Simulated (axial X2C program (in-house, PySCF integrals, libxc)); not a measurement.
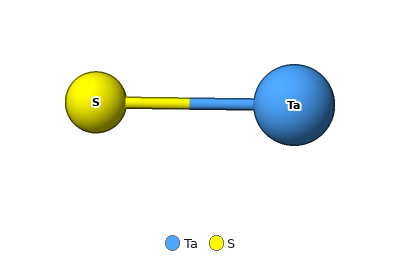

*The molecule at the reference distance of 2.104 Å.*

Relativistic diatomic calculation, with input and output: TaS

TaS, single determinant with Ω = 3/2 (not the lowest found). Computed at this level: PBE0, two-component X2C with atomic mean-field Coulomb and Gaunt terms, Ta dyall-cv3z, S dyall-av3z (cores contracted) (axial X2C program (in-house, PySCF integrals, libxc)).

Input:
```
{"zs": [73, 16], "q": 0, "bas": ["dyall-cv3z", "dyall-av3z"], "levels": ["PBE0", "HF", "PBE50"], "cc": true, "r0": 2.2, "thr": -1.0, "nmax": 90, "npts": 10, "nst": 2, "ntry": 6}
```

The line is the task of a batch: nuclear charges, charge, bases, the levels to run, a first guess of the distance and further settings. This report covers PBE0 with spin-orbit coupling. The log is that of the reference distance 2.104 Å.

Hardware: 1 thread of Arm Neoverse V1, 24 GiB of memory available, shared host.

Launched within a batch (the task file carries these settings):
```bash
python <driver script> task.json out
```

Output:
```
two-component X2C + atomic mean field  PBE0
basis functions 247  fitting functions 1222  grid points 5078
iter        total energy     max residual
   1     -15996.701347116     2.94e+01
   2     -16002.588676447     4.57e-02
   3     -16002.523349607     8.02e-02
   4     -16002.654554549     1.00e-02
   5     -16002.657322220     1.27e-03
   6     -16002.657368810     8.16e-04
   7     -16002.657379444     9.20e-04
   8     -16002.657401638     1.70e-04
   9     -16002.657404268     3.71e-05
  10     -16002.657404575     1.49e-05
  11     -16002.657404593     2.27e-06
  12     -16002.657404594     9.48e-07
converged
one-electron -22539.25616796  Coulomb 6602.53215318  exact exchange -85.16012784  xc functional -261.12941094  nuclear repulsion 293.76377488  atomic mean-field constant -13.40762591
```

The points of the curve:

```csv
R (Å),E (hartree),"dipole (D; origin at the first atom, positive when the second is positive)",highest filled (eV),lowest empty (eV)
1.915,−16002.624843,−3.73,−4.59,−2.33
1.978,−16002.642966,−4.05,−4.71,−2.41
2.041,−16002.653249,−4.35,−4.84,−2.49
2.104,−16002.657405,−4.65,−4.97,−2.59
2.178,−16002.656357,−4.98,−5.11,−2.69
2.251,−16002.650595,−5.29,−5.25,−2.81
2.346,−16002.638449,−5.65,−5.41,−2.97
```

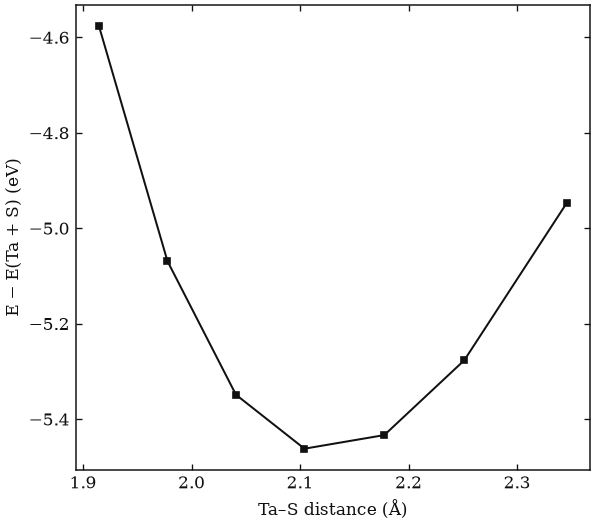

*Energy at 7 bond lengths, for one set of occupations held fixed; the line joins the points.*

A polynomial of degree 5 through 7 points gives rₑ = 2.126 Å, ωₑ = 542.0 cm⁻¹, ωₑxₑ = 1.3 cm⁻¹ and Bₑ = 0.1372 cm⁻¹. The minimum lies 5.47 eV below Ta + S, each computed as one determinant at the same level.

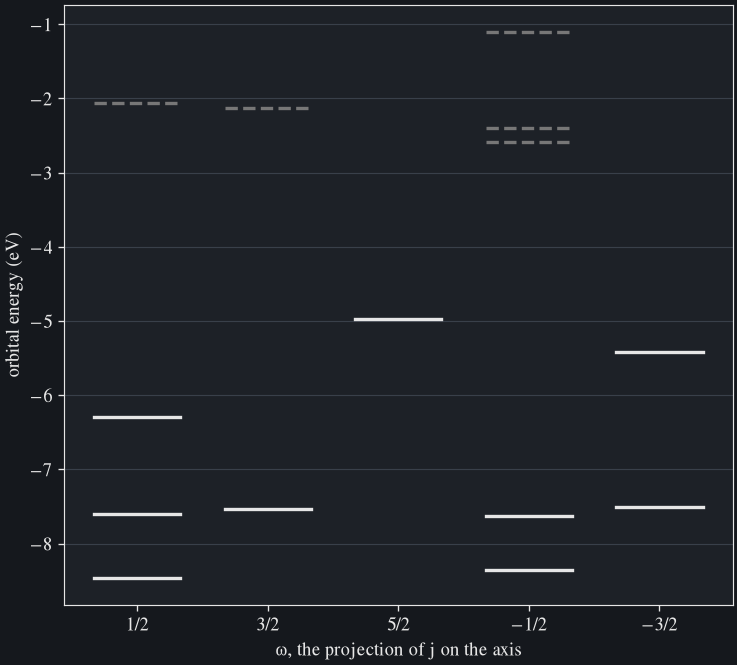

*Orbital energies near the frontier at 2.10 Å, filled (solid) and empty (dashed).*

The highest filled spinor (5/2; 96 % Ta d) lies at −4.97 eV, the lowest empty one (−1/2; 52 % Ta s, 23 % Ta p) at −2.59 eV.

Key numbers:

```tsv
quantity	value
outcome	converged
bond length rₑ	2.126 Å
ωₑ	542.0 cm⁻¹
energy at the minimum	−16002.65768 hartree
depth below the fragments	5.47 eV
wall time	11 s
```

Remarks:

Caveats: 7 of the 10 points asked for were kept.
